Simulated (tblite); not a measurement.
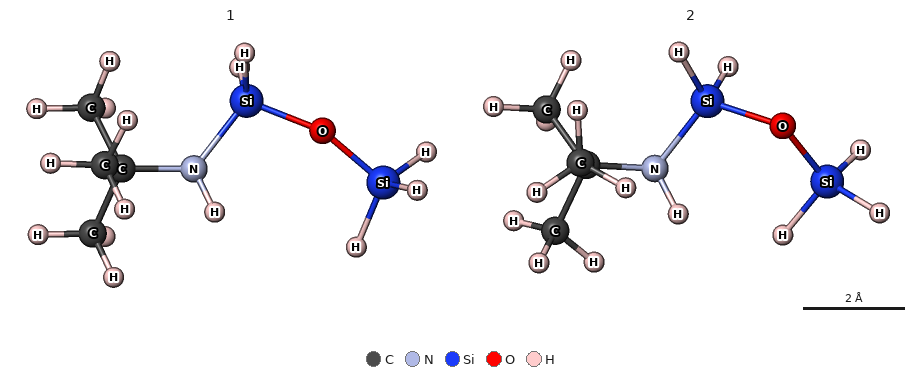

Two geometries of C4H15NOSi2, drawn at one scale. One is the start of a relaxation, the other its converged end. The picture is a ball-and-stick view, seen face on.

These are results of GFN2-xTB geometry optimisation, gas phase (tblite 0.8.0), not measurements. 

Q: Which geometry has the lower energy?

A: Structure 1 is the relaxed one. The largest moves after the best rigid fit, 0.95 Å, are those of H atoms. Largest moves by element: H 0.95 Å, O 0.82 Å, Si 0.35 Å, N 0.33 Å, C 0.33 Å. Some distances before and after: O–Si 1.729 → 1.624 Å, O–Si 1.703 → 1.609 Å, C–H 1.139 → 1.088 Å, N–Si 1.751 → 1.711 Å. Among the angles between lasting bonds that change: Si–O–Si 113.7° → 157.1°, C–N–Si 117.0° → 127.5°, N–Si–O 113.6° → 106.0°. Among other motions, groups turn about C–C by about 60°, C–C by about 35°, N–Si by about 30°. After 128 geometry steps the energy has fallen by 117.2 kJ/mol. Cost: 1.3 s on 1 thread of Arm Neoverse V1, with other jobs on the host.
